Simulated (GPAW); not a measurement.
# Eigenchannels: Sb chain with one Li atom in line

The transmission of a Sb chain with one Li atom in line is taken apart here into eigenchannels, independent ways through the junction (PBE in GPAW, DZP basis). They are numbered by size at each energy, so that one number can stand for different waves at different energies. The atoms stand where they were built, without relaxation. Spin–orbit coupling is left out. Both spins are treated alike.

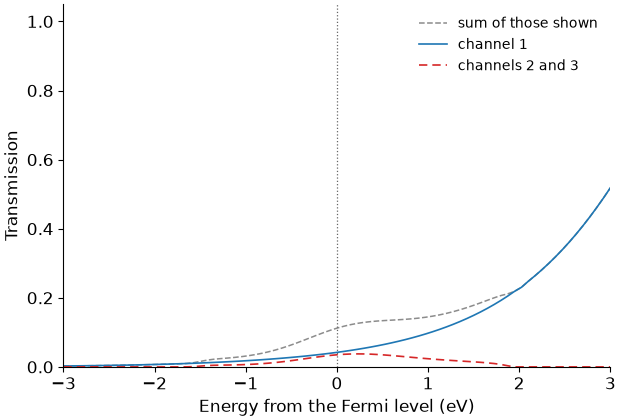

At the Fermi level channel 1, channel 2 and channel 3 pass 0.04, 0.04 and 0.04 of an electron wave for each spin. The leads are straight, evenly spaced chains, which a free chain of such atoms needn't be.

Unless a measurement is named, the values are calculated.

Measured cost: 22 s on 1 thread of Arm Neoverse V2, shared host (GPAW, transmission, PBE, LCAO, LiSb8, 9 atoms, k-mesh 1×1×3, basis dzp, transverse mesh 1×1).
